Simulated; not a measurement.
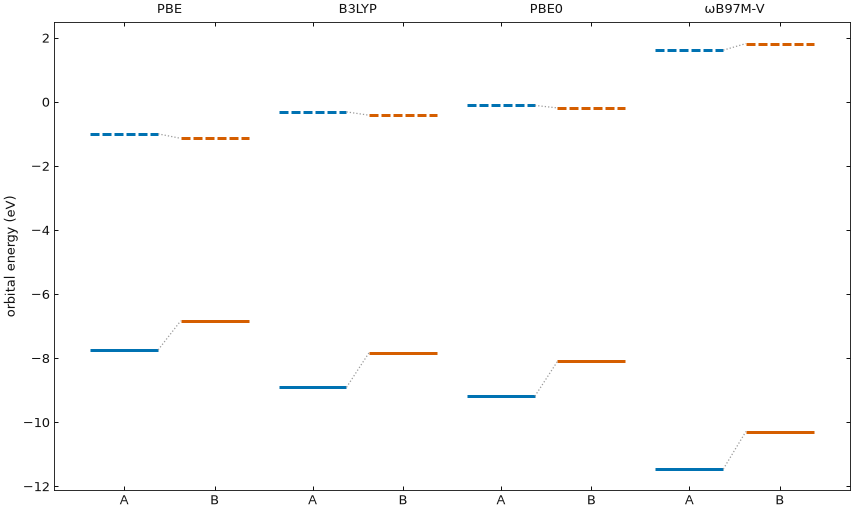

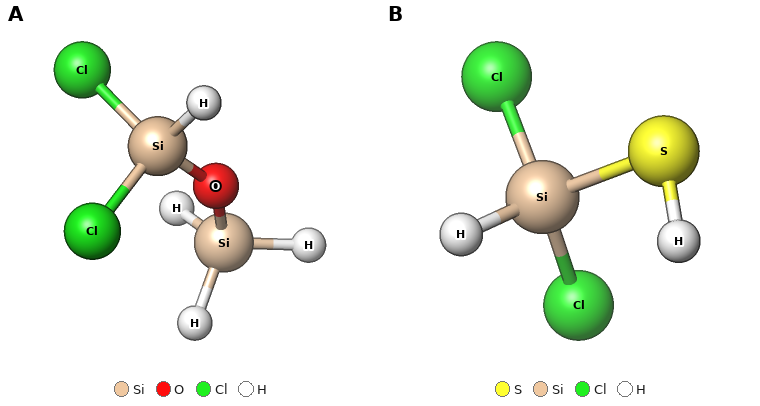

One change: A, Si₂H₄OCl₂ (SMILES [SiH3]O[SiH](Cl)Cl), becomes B, SiH₂SCl₂ (SMILES S[SiH](Cl)Cl). SiH₃O (bound through O) on Si is replaced by SH. HOMO (solid) and LUMO (dashed) computed in def2-TZVPP at PBE0-D4/def2-TZVP geometries, both minima by their frequencies, gas phase. Empty levels above zero depend strongly on the basis.

Q: What does the change do to HOMO and LUMO?

A: PBE: the HOMO rises by 0.91 eV, the LUMO falls by 0.14 eV, and the separation goes from 6.74 to 5.70 eV. B3LYP: the HOMO rises by 1.08 eV, the LUMO falls by 0.10 eV, and the separation goes from 8.60 to 7.41 eV. PBE0: the HOMO rises by 1.09 eV, the LUMO falls by 0.08 eV, and the separation goes from 9.08 to 7.91 eV. ωB97M-V: the HOMO rises by 1.17 eV, the LUMO rises by 0.21 eV, and the separation goes from 13.08 to 12.11 eV.

Q: Do the functionals agree on the effect?

A: Not on every direction; the HOMO shift lies between 0.91 and 1.17 eV and the LUMO shift between −0.14 and 0.21 eV, while the separations themselves differ by up to 6.4 eV between functionals.

Note: one conformer of each flexible molecule.
